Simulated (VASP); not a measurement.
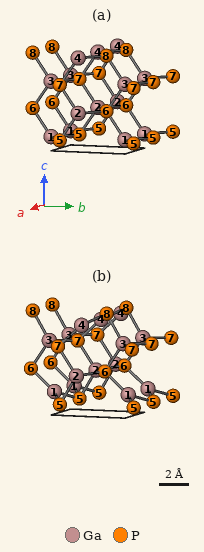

The structure of a slab of composition GaP before (top) and after (bottom) a relaxation, at one scale.

Style: ball-and-stick. Shown: the cell of the calculation, outlined in the plane, without the vacuum, slightly off an axis.

The run lets the atoms move in a fixed cell.

Method: Kohn-Sham DFT of a periodic cell, PBE, VASP PAW PBE potentials, recommended in VASP.

Input
```
SYSTEM = GaP
ALGO = Normal
DIPOL = 0.5 0.5 0.500
EDIFF = 1E-6
EDIFFG = -0.02
ENCUT = 240
GGA = PE
IBRION = 2
IDIPOL = 3
ISIF = 2
ISMEAR = 0
KPAR = 2
LASPH = .TRUE.
LCHARG = .FALSE.
LDIPOL = .TRUE.
LREAL = .FALSE.
LWAVE = .FALSE.
NELM = 120
NSW = 90
PREC = Accurate
SIGMA = 0.05
```

Run as
```bash
cat potpaw_PBE.64/Ga_d/POTCAR potpaw_PBE.64/P/POTCAR > POTCAR
mpirun -np 2 vasp_std > vasp.out
```

Question: Summarise the run.

Answer: The largest moves relative to the layer's centre, 0.50 Å, are those of Ga1 and Ga4. Ga4 goes at 30° to the normal (−c side). Largest moves by element: Ga 0.50 Å, P 0.22 Å. The lattice vectors keep their values. Near-neighbour distances that change, for instance: Ga2–P7 2.384 → 2.439 Å, Ga1–P5 2.384 → 2.348 Å, Ga2–P5 2.384 → 2.394 Å. Bond angles that change, for instance: Ga3–P8–Ga4 109.5° → 90.6°, P7–Ga4–P8 109.5° → 123.2°, Ga1–P6–Ga3 109.5° → 97.4°. The energy falls by 1.273 eV per cell of the calculation in 12 geometry steps. Largest force component: 1.3 eV/Å at the start, 0.015 eV/Å at the end.

Timing: the PBE relaxation behind this (8 atoms in its input) needed 19 min (wall time) on 2 MPI ranks of Intel Xeon Platinum 8259CL (Skylake/Cascade Lake). The host was shared, so the time is rough.
